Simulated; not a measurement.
**TiSe2 (1H sheet): how robust is the cRPA U?**

Aim: hold the target of a cRPA run on TiSe2 (1H sheet) and move one thing at a time.

Method: constrained RPA on PBE, plane waves, PAW.

## (1) The starting structure

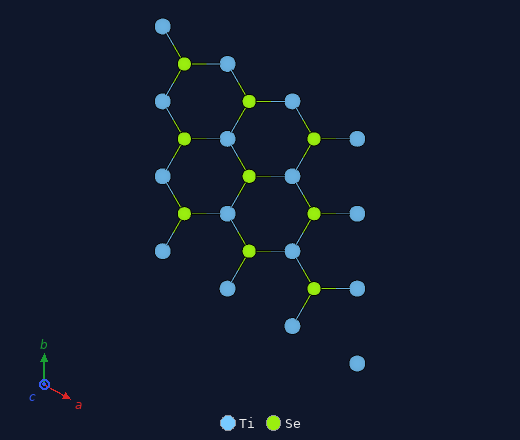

The cell as given, from above (titanium blue, selenium green). 3×3×1 cells are drawn. Bonds to atoms that aren't drawn are left out. Some periodic images of atoms are drawn too.

The cell holds 3 atoms: 1 Ti and 2 Se. Cell: a = 3.493 Å, b = 3.493 Å, c = 30.368 Å, α = 90.0°, β = 90.0°, γ = 120.0°. Vacuum lies along c.

The structure was relaxed with PBE. The structure was generated from a model, not taken from a measurement. The runs that relaxed it are not among those shown. The program's search for lower electronic states was switched off, so nothing shows that the state found is the lowest. The default PAW set here is soft_2. Its files were made with PBE. The Coulomb interaction is cut off across the vacuum.

## (2) Base: Ti d, bands c1 to c5, 6×6×1 mesh, medium accuracy

Constrained RPA screens the interaction with every transition except those inside the target bands, which a later many-body model would treat itself.

The input, input.yaml:

```yaml
crystal:
  lattice:
    - [-3.02516124, 1.74657765, 0.0]
    - [0.0, -3.49315531, 0.0]
    - [0.0, 0.0, 30.36808379]
  atoms:
    - { symbol: Ti, position: [0.0, 0.0, 0.3120989803] }
    - { symbol: Se, position: [0.3333333333, 0.6666666667, 0.3654048264] }
    - { symbol: Se, position: [0.3333333333, 0.6666666667, 0.2587931342] }
  periodic: [true, true, false]
kpoints:
  mp_grid: { grid: [9, 9, 1] }
hamiltonian:
  xc: pbe
scf:
  occupations: { method: gaussian, width: 0.08 }
  n_extra_bands: 19
  max_iter: 150
  lower_state_search: "off"
output:
  crpa:
    kmesh: [6, 6, 1]
    target_bands: [c1, c5]
    projections: [{ species: Ti, l: d, shell: 3 }]
  local_orbitals:
    kmesh: [12, 12, 1]
    orbitals: [{ species: Ti, l: d, shell: 3 }]
    window: { bands: [c1, c5] }
    seedname: lo
```

Started as:

```sh
dft run input.yaml --threads 8 --pin off --max-ram 14745MiB --backend cpu --events-out ev --progress --plain --runs-dir out
```

Numbers of over 12 decimals in the logs are rounded to 6 here.

Log:

```text
scf.n_extra_bands = 19 over 22 filled bands (N_el = 44.0): the run solves 41 bands
Engine: dft, aarch64-unknown-linux-gnu
Pseudopotentials: kind: paw
Pseudopotential: Ti, paw, valence charge 12, recommended cutoff 420 eV (normal), Ti.paw
Pseudopotential: Se, paw, valence charge 16, recommended cutoff 420 eV (normal), Se.paw
Functional definition: PBE
  parameter kappa = 0.804
  parameter beta = 0.066725
  exchange = pbe_x(kappa = kappa, mu = beta*pi^2/3)
  correlation = pbe_c(beta = beta)
Crystal: 3 atoms, lattice volume = 320.910 Å³
Basis set: ecut = 420 eV, 6239 PW (Γ)
Bands: 41, of which v1, the nominal top of the filled ones, is band 22 counted from 1 (21 counted from 0)
Symmetry: 12 space group operations
Space group: P-6m2 (ITA 187), of the structure as read, at distance tolerance 6.8e-5 Å
k-points: 12 of 81 (time reversal used)
Non-local potential: Ti, projectors of the file, l = 0: 3, l = 1: 2, l = 2: 3, l = 3: 1
Non-local potential: Se, projectors of the file, l = 0: 2, l = 1: 2, l = 2: 3, l = 3: 1
PAW form: soft (Blöchl's): semilocal exchange-correlation on the pseudo side does not see the compensation charge
PAW one-centre angular grid: Ti, 590 points (default); XC on 64 Gauss nodes
PAW one-centre angular grid: Se, 590 points (default); XC on 64 Gauss nodes
Initial density: superposition of atomic densities (neutral atoms: chi_scale 0, normalization atom), corrected by the library's trained network
Initial wavefunctions: pseudopotential atomic-orbital guess
Functional: x = pbe(κ = 0.804, μ = 0.219515), c = pbe(β = 0.066725)
SCF iter   1: F=—  HF=-13440.837461 eV  |F-HF|=—  |Δ(HF+E_count)|=         —  Δρ=2.95e-3  dr2=5.26e-2  ethr=1.77e-3  ⟨swp⟩=9.7  Hψ=3096  notcnv=0  defer=72
preconditioner: auto → Resta (q_TF=auto, 1.959 Å⁻¹)  ε∞=1.5  [insulator: Δε(μ)=0.639 eV  Ē_g=11.989 eV  σ=0.080 eV  W_gap=1.00  n_scr=18 (ndim 8)  ℏωp=8.3 eV  f_vac=0.771  D(μ)=0.00/eV (n_scr^D=0)  ε∞_Penn≈1.5  vacuum switching on, ρ_ref=1.0e-2 e/Å³]
SCF iter   2: F=—  HF=-13440.856818 eV  |F-HF|=—  |Δ(HF+E_count)|=   1.94e-2  Δρ=5.87e-3  dr2=2.51e-1  ethr=1.19e-4  ⟨swp⟩=2.9  Hψ=796  notcnv=0  defer=165
SCF iter   3: F=—  HF=-13440.833984 eV  |F-HF|=—  |Δ(HF+E_count)|=   2.28e-2  Δρ=1.78e-3  dr2=1.89e-2  ethr=1.19e-4  ⟨swp⟩=2.8  Hψ=551  notcnv=0  defer=165
SCF iter   4: F=—  HF=-13440.833276 eV  |F-HF|=—  |Δ(HF+E_count)|=   7.08e-4  Δρ=4.32e-4  dr2=6.64e-4  ethr=4.29e-5  ⟨swp⟩=1.8  Hψ=411  notcnv=0  defer=165
SCF iter   5: F=—  HF=-13440.833613 eV  |F-HF|=—  |Δ(HF+E_count)|=   3.37e-4  Δρ=1.09e-4  dr2=1.96e-5  ethr=1.51e-6  ⟨swp⟩=2.4  Hψ=493  notcnv=0  defer=165
SCF iter   6: F=—  HF=-13440.833638 eV  |F-HF|=—  |Δ(HF+E_count)|=   2.45e-5  Δρ=2.10e-5  dr2=1.25e-6  ethr=4.46e-8  ⟨swp⟩=3.2  Hψ=840  notcnv=0  defer=168
SCF iter   7: F=—  HF=-13440.833636 eV  |F-HF|=—  |Δ(HF+E_count)|=   1.36e-6  Δρ=1.00e-5  dr2=3.31e-7  ethr=2.83e-9  ⟨swp⟩=3.0  Hψ=660  notcnv=0  defer=168
SCF iter   8: F=-13440.833636 eV  HF=-13440.833636 eV  |F-HF|=1.33e-8  |Δ(HF+E_count)|=   3.31e-8  Δρ=1.91e-6  dr2=9.29e-9  ethr=2.27e-10  ⟨swp⟩=19.2  Hψ=3644  notcnv=0
SCF 1 converged in 8 iterations: F = -13440.833636 eV  dr2 = 9.29e-9
[...]
NSCF: frozen V_eff on 22 k-points
NSCF: frozen V_eff on 7 k-points
[...]
cRPA screening: q 1/36
cRPA screening: q 2/36
cRPA screening: q 8/36 (q-point 3)
cRPA screening: q 14/36 (q-point 4)
cRPA screening: q 17/36 (q-point 8)
cRPA screening: q 23/36 (q-point 9)
cRPA screening: q 35/36 (q-point 15)
SCF converged after 8 iterations
Free energy (F): -13440.833636 eV
Harris-Foulkes:  -13440.833636 eV  (|F-HF|=1.33e-8)
Internal energy: -13440.833636 eV  (E = F + TS)
E sigma→0 (E₀):  -13440.833636 eV
Fermi energy:    -5.870640 eV
--- Per-component energies (eV) ---
  E_band       = -1581.100309
  E_kinetic    = 508.875036
  E_local      = -103648.041719  (includes V_loc(G=0)·N_el)
  E_nonlocal   = -1184.493023
  E_hartree    = 51396.417736
  E_xc         = -306.393811
  E_vxc        = -318.894999  (∫ρ·V_xc dr)
  E_paw        = -4869.256829  (= ΣΔE_a)
  E_vpaw       = 268.612545  (= ΣTr[D̂ρ^β])
  E_aug_tail   = -0.001112  (compensation charges beyond the density's cutoff)
  E_ewald      = 44662.060086
  E_smearing   = -0.000000  (= −TS)
  E_closure    = -0.000000  (closes the sum)
  Σ components = -13440.833636   (vs F -13440.833636, Δ=0.00e0)
--- Band table (eV; the first three rows and the last of 12) ---
  k-point 0: bands = [... 18 lower, -7.0325, -6.7392, -6.1711, -6.1711, -4.6845, -3.0473, -3.0473, -2.8606, ... 15 higher]
  k-point 1: bands = [... 18 lower, -6.9975, -6.9629, -6.3823, -6.2246, -4.7947, -3.3289, -3.2198, -3.0445, ... 15 higher]
  k-point 2: bands = [... 18 lower, -7.7523, -6.8242, -6.7896, -6.4360, -5.1660, -3.4973, -3.4211, -3.3406, ... 15 higher]
  k-point 11: bands = [... 18 lower, -9.1613, -8.5507, -8.1658, -6.7015, -4.9451, -4.0714, -3.1078, -2.9140, ... 15 higher]
  the weakly bound empty levels are not read free of the cell's end (no_gap_told)
--- cRPA (band scheme, projected local orbitals): target bands 23..27 (1-based), 5 Wannier function(s), 6×6×1 mesh, 54 bands' worth read of 59 solved, ecut_chi 136.0 eV, v(q+G=0) probe_charge, pair densities all_electron ---
  χ-basis size per q: N_G = 1125..1191
  window electrons = 0.0000, filled by tetrahedron_uncorrected; constrained ε̄⁻¹(q = 0, 0) head = 0.412242; min gauge Gram eig = 0.4263
  Kanamori averages over each shell's own Wannier functions (sites counted from 0, functions from 1):
    Site 0, 3D, 5 of 5 d orbitals (Wannier functions 1, 2, 3, 4, 5; wannier90's mr 1, 2, 3, 4, 5):
      screened: U = 2.0131 eV, U' = 1.4606 eV, J = 0.2545 eV
      screened d-shell averages: U_bar = F0 = 1.5711 eV, J_bar = 0.3650 eV
      screened, to within: U = 3.3e-3 eV, U' = 3.3e-3 eV, J = 5.2e-4 eV
      screened d-shell averages, to within: U_bar = 2.3e-3 eV, J_bar = 7.6e-4 eV
      bare: V = 12.2026 eV, V' = 11.3476 eV, J = 0.3849 eV
      bare d-shell averages: V_bar = F0 = 11.5186 eV, J_bar = 0.5560 eV
  Hermiticity witness max|P − P†| over intra, direct and exchange elements: 2.31e-14 eV (screened), 1.78e-15 eV (bare)
  Reality witness max|Im| over intra, direct and exchange elements: 1.03e-9 eV (screened), 1.71e-16 eV (bare)
```

The job ended after 2.9 min (8 threads of Arm Neoverse V1, shared host; peak memory 2.8 GiB; 22 min of CPU time).

The column dr2 measures how far the density is from self-consistency, as an energy; F and HF (Harris–Foulkes) agree once it is small.

This step gave:

```
U                                                 : 2.013 eV
U prime (inter-orbital)                           : 1.461 eV
J                                                 : 0.2545 eV
bare V                                            : 12.20 eV
bare J                                            : 0.3849 eV
stated bound on U                                 : 0.003240 eV
U over bare V                                     : 0.1650
electrons in the window                           : 0
head of the constrained inverse dielectric matrix : 0.4122
least eigenvalue of the projection's overlap      : 0.4263
target functions                                  : 5
bands in the sums                                 : 54
r.m.s. miss of the model bands                    : 0.001223 eV
width of the target bands                         : 3.391 eV
weight of the projected orbitals in the window    : 0.6828
```

On the Ti d shell, screening brings the on-site interaction from 12.2 eV down to U = 2.01 eV.

## (3) Changed: 9×9×1 mesh

Changes to input.yaml since step 2:

```diff
@@ -21,9 +21,4 @@
   crpa:
-    kmesh: [6, 6, 1]
+    kmesh: [9, 9, 1]
     target_bands: [c1, c5]
     projections: [{ species: Ti, l: d, shell: 3 }]
-  local_orbitals:
-    kmesh: [12, 12, 1]
-    orbitals: [{ species: Ti, l: d, shell: 3 }]
-    window: { bands: [c1, c5] }
-    seedname: lo
```

Log:

```text
[...]
Crystal: 3 atoms, lattice volume = 320.910 Å³
Basis set: ecut = 420 eV, 6239 PW (Γ)
Bands: 41, of which v1, the nominal top of the filled ones, is band 22 counted from 1 (21 counted from 0)
Symmetry: 12 space group operations
[...]
k-points: 12 of 81 (time reversal used)
[...]
SCF iter   1: F=—  HF=-13440.837461 eV  |F-HF|=—  |Δ(HF+E_count)|=         —  Δρ=2.95e-3  dr2=5.26e-2  ethr=1.77e-3  ⟨swp⟩=9.7  Hψ=3096  notcnv=0  defer=72
[...]
SCF iter   8: F=-13440.833636 eV  HF=-13440.833636 eV  |F-HF|=1.33e-8  |Δ(HF+E_count)|=   3.31e-8  Δρ=1.91e-6  dr2=9.29e-9  ethr=2.27e-10  ⟨swp⟩=19.2  Hψ=3644  notcnv=0
SCF 1 converged in 8 iterations: F = -13440.833636 eV  dr2 = 9.29e-9
[...]
NSCF: frozen V_eff on 12 k-points
[...]
cRPA screening: q 1/81
cRPA screening: q 2/81
cRPA screening: q 8/81 (q-point 3)
cRPA screening: q 14/81 (q-point 4)
[...]
--- Band table (eV; the first three rows and the last of 12) ---
  k-point 0: bands = [... 18 lower, -7.0325, -6.7392, -6.1711, -6.1711, -4.6845, -3.0473, -3.0473, -2.8606, ... 15 higher]
  k-point 1: bands = [... 18 lower, -6.9975, -6.9629, -6.3823, -6.2246, -4.7947, -3.3289, -3.2198, -3.0445, ... 15 higher]
  k-point 2: bands = [... 18 lower, -7.7523, -6.8242, -6.7896, -6.4360, -5.1660, -3.4973, -3.4211, -3.3406, ... 15 higher]
  k-point 11: bands = [... 18 lower, -9.1613, -8.5507, -8.1658, -6.7015, -4.9451, -4.0714, -3.1078, -2.9140, ... 15 higher]
  the weakly bound empty levels are not read free of the cell's end (no_gap_told)
[...]
χ-basis size per q: N_G = 1125..1191
[...]
screened: U = 2.0722 eV, U' = 1.5207 eV, J = 0.2542 eV
      screened d-shell averages: U_bar = F0 = 1.6310 eV, J_bar = 0.3645 eV
      screened, to within: U = 3.4e-3 eV, U' = 3.3e-3 eV, J = 5.0e-4 eV
      screened d-shell averages, to within: U_bar = 2.4e-3 eV, J_bar = 7.4e-4 eV
      bare: V = 12.1738 eV, V' = 11.3196 eV, J = 0.3847 eV
      bare d-shell averages: V_bar = F0 = 11.4904 eV, J_bar = 0.5555 eV
[...]
[key lines of the parts left out:]
SCF converged after 8 iterations
Free energy (F): -13440.833636 eV
Fermi energy:    -5.870640 eV
```

It took 9.1 min on 8 threads; peak memory 3.2 GiB; 70 min of CPU time.

This step gave:

| Property | Result |
| --- | --- |
| U | 2.072 eV |
| U prime (inter-orbital) | 1.521 eV |
| J | 0.2542 eV |
| bare V | 12.17 eV |
| bare J | 0.3847 eV |
| stated bound on U | 0.003301 eV |
| U over bare V | 0.1702 |
| electrons in the window | 0 |
| head of the constrained inverse dielectric matrix | 0.4381 |
| least eigenvalue of the projection's overlap | 0.4263 |
| target functions | 5 |
| bands in the sums | 54 |
| width of the target bands | 3.391 eV |
| weight of the projected orbitals in the window | 0.6828 |

On the Ti d shell, screening brings the on-site interaction from 12.2 eV down to U = 2.07 eV.

## (4) Changed: 3×3×1 mesh

Changes to input.yaml since step 3:

```diff
@@ -21,3 +21,3 @@
   crpa:
-    kmesh: [9, 9, 1]
+    kmesh: [3, 3, 1]
     target_bands: [c1, c5]
```

Log:

```text
[...]
Crystal: 3 atoms, lattice volume = 320.910 Å³
Basis set: ecut = 420 eV, 6239 PW (Γ)
Bands: 41, of which v1, the nominal top of the filled ones, is band 22 counted from 1 (21 counted from 0)
Symmetry: 12 space group operations
[...]
k-points: 12 of 81 (time reversal used)
[...]
χ-basis size per q: N_G = 1125..1191
[...]
screened: U = 1.8522 eV, U' = 1.3082 eV, J = 0.2457 eV
      screened d-shell averages: U_bar = F0 = 1.4170 eV, J_bar = 0.3545 eV
      screened, to within: U = 3.6e-3 eV, U' = 3.6e-3 eV, J = 5.7e-4 eV
      screened d-shell averages, to within: U_bar = 2.5e-3 eV, J_bar = 8.4e-4 eV
      bare: V = 12.2407 eV, V' = 11.3821 eV, J = 0.3787 eV
      bare d-shell averages: V_bar = F0 = 11.5538 eV, J_bar = 0.5504 eV
[...]
[key lines of the parts left out:]
SCF converged after 8 iterations
Free energy (F): -13440.833636 eV
Fermi energy:    -5.870640 eV
```

Wall time 39 s (8 threads); peak memory 2.7 GiB; 4.6 min of CPU time.

This step gave:

| Quantity | Value |
| --- | --- |
| U | 1.852 eV |
| U prime (inter-orbital) | 1.308 eV |
| J | 0.2457 eV |
| bare V | 12.24 eV |
| bare J | 0.3787 eV |
| stated bound on U | 0.003565 eV |
| U over bare V | 0.1513 |
| electrons in the window | 0 |
| head of the constrained inverse dielectric matrix | 0.3802 |
| least eigenvalue of the projection's overlap | 0.4263 |
| target functions | 5 |
| bands in the sums | 54 |
| width of the target bands | 3.391 eV |
| weight of the projected orbitals in the window | 0.6828 |

On the Ti d shell, screening brings the on-site interaction from 12.2 eV down to U = 1.85 eV.

## (5) Changed: smooth pair densities

Changes to input.yaml since step 4:

```diff
@@ -21,4 +21,5 @@
   crpa:
-    kmesh: [3, 3, 1]
+    kmesh: [6, 6, 1]
     target_bands: [c1, c5]
     projections: [{ species: Ti, l: d, shell: 3 }]
+    pair_densities: pseudo
```

Log:

```text
[...]
Crystal: 3 atoms, lattice volume = 320.910 Å³
Basis set: ecut = 420 eV, 6239 PW (Γ)
Bands: 41, of which v1, the nominal top of the filled ones, is band 22 counted from 1 (21 counted from 0)
Symmetry: 12 space group operations
[...]
k-points: 12 of 81 (time reversal used)
[...]
screened, to within: U = 2.4e-3 eV, U' = 2.3e-3 eV, J = 2.7e-4 eV
      screened d-shell averages, to within: U_bar = 1.9e-3 eV, J_bar = 4.0e-4 eV
      screened, sum over states alone: U = 2.1588 eV, U' = 1.4815 eV, J = 0.3213 eV
      screened d-shell averages, sum over states alone: U_bar = F0 = 1.6169 eV, J_bar = 0.4568 eV
      bare: V = 12.2026 eV, V' = 11.3476 eV, J = 0.3849 eV
      bare d-shell averages: V_bar = F0 = 11.5186 eV, J_bar = 0.5560 eV
[...]
[key lines of the parts left out:]
SCF converged after 8 iterations
Free energy (F): -13440.833636 eV
Fermi energy:    -5.870640 eV
```

Wall time 2.6 min (8 threads); peak memory 2.6 GiB; 20 min of CPU time.

Numbers from this step:

| Item | Value |
| --- | --- |
| U | 2.022 eV |
| U prime (inter-orbital) | 1.459 eV |
| J | 0.2591 eV |
| bare V | 12.20 eV |
| bare J | 0.3849 eV |
| stated bound on U | 0.002308 eV |
| U over bare V | 0.1657 |
| electrons in the window | 0 |
| head of the constrained inverse dielectric matrix | 0.4123 |
| least eigenvalue of the projection's overlap | 0.4263 |
| target functions | 5 |
| bands in the sums | 54 |
| width of the target bands | 3.391 eV |
| weight of the projected orbitals in the window | 0.6828 |

On the Ti d shell, screening brings the on-site interaction from 12.2 eV down to U = 2.02 eV.

## (6) Changed: sums over states

Changes to input.yaml since step 5:

```diff
@@ -24,2 +24,4 @@
     projections: [{ species: Ti, l: d, shell: 3 }]
-    pair_densities: pseudo
+    accuracy: sum_over_states
+    n_empty_bands: 88
+    ecut_chi: 70
```

Log:

```text
[...]
Crystal: 3 atoms, lattice volume = 320.910 Å³
Basis set: ecut = 420 eV, 6239 PW (Γ)
Bands: 41, of which v1, the nominal top of the filled ones, is band 22 counted from 1 (21 counted from 0)
Symmetry: 12 space group operations
[...]
k-points: 12 of 81 (time reversal used)
[...]
χ-basis size per q: N_G = 384..467
[...]
U and J over all bands: no bound (output.crpa.accuracy: sum_over_states); those below are of the sums over the bands read on the sphere of ecut_chi, with what the atoms add
[...]
screened: U = 2.1260 eV, U' = 1.4894 eV, J = 0.3056 eV
      screened d-shell averages: U_bar = F0 = 1.6167 eV, J_bar = 0.4329 eV
      bare: V = 12.2026 eV, V' = 11.3476 eV, J = 0.3849 eV
      bare d-shell averages: V_bar = F0 = 11.5186 eV, J_bar = 0.5560 eV
[...]
[key lines of the parts left out:]
SCF converged after 8 iterations
Free energy (F): -13440.833636 eV
Fermi energy:    -5.870640 eV
```

Wall time 18 s (8 threads); peak memory 1.9 GiB; 2.2 min of CPU time.

This variant gives U = 2.13 eV against 2.01 eV. It is a finite sum over empty states with no bound on its error and stays out of the table below.

[end of part 1 of 2]

[Paths, hosts, dates, memory and timing lines, banners, echoed tables and standing remarks are left out of the program output.]

[Logs are printed without paths, hosts, clocks, repeated set-up lines and the standing remarks that a program may print on its own settings, such as how far it seeks lower states.]

[Runs of the session that timed out or met a known fault of the program may be left out.]

[Hosts, paths, dates, database ids (printed as entryN), source tags and the programs' standing remarks are cut or masked in the printed files.]
